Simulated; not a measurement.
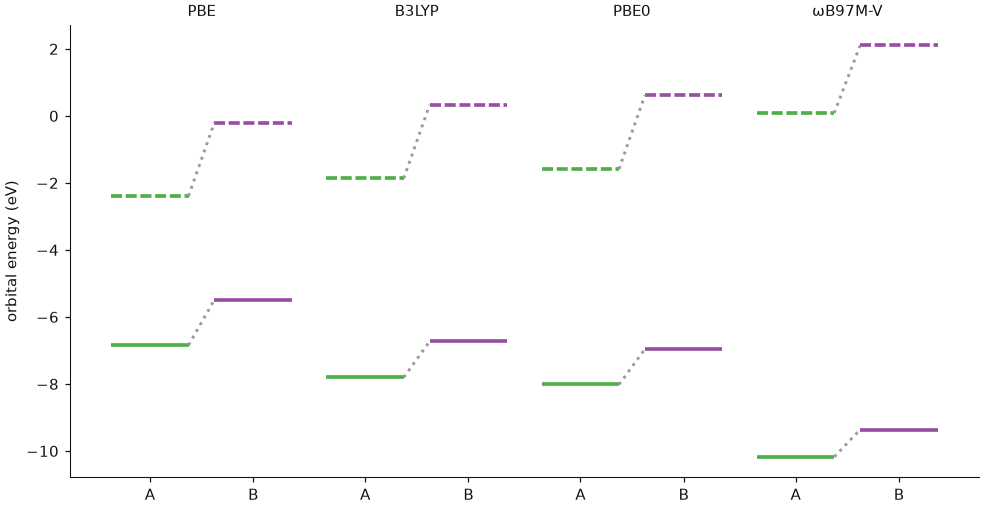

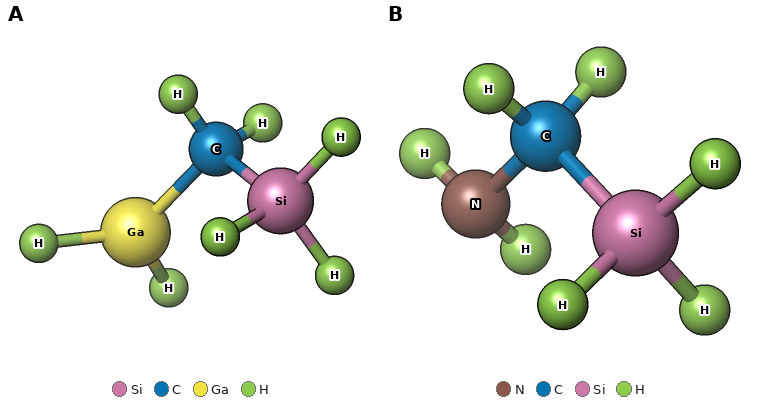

One change: A, CH₇GaSi (SMILES [SiH3][CH2][GaH2]), becomes B, CH₇NSi (SMILES NC[SiH3]). GaH₂ on C is replaced by NH₂. HOMO (solid) and LUMO (dashed) computed in def2-TZVPP at PBE0-D4/def2-TZVP geometries, both minima by their frequencies, gas phase. Empty levels above zero depend strongly on the basis.

Q: What does the change do to HOMO and LUMO?

A: PBE: the HOMO rises by 1.35 eV, the LUMO rises by 2.19 eV, and the separation goes from 4.45 to 5.29 eV. B3LYP: the HOMO rises by 1.07 eV, the LUMO rises by 2.19 eV, and the separation goes from 5.94 to 7.06 eV. PBE0: the HOMO rises by 1.05 eV, the LUMO rises by 2.20 eV, and the separation goes from 6.43 to 7.58 eV. ωB97M-V: the HOMO rises by 0.81 eV, the LUMO rises by 2.01 eV, and the separation goes from 10.26 to 11.46 eV.

Q: Do the functionals agree on the effect?

A: They agree on the direction for both levels; the HOMO shift lies between 0.81 and 1.35 eV and the LUMO shift between 2.01 and 2.20 eV, while the separations themselves differ by up to 6.2 eV between functionals.
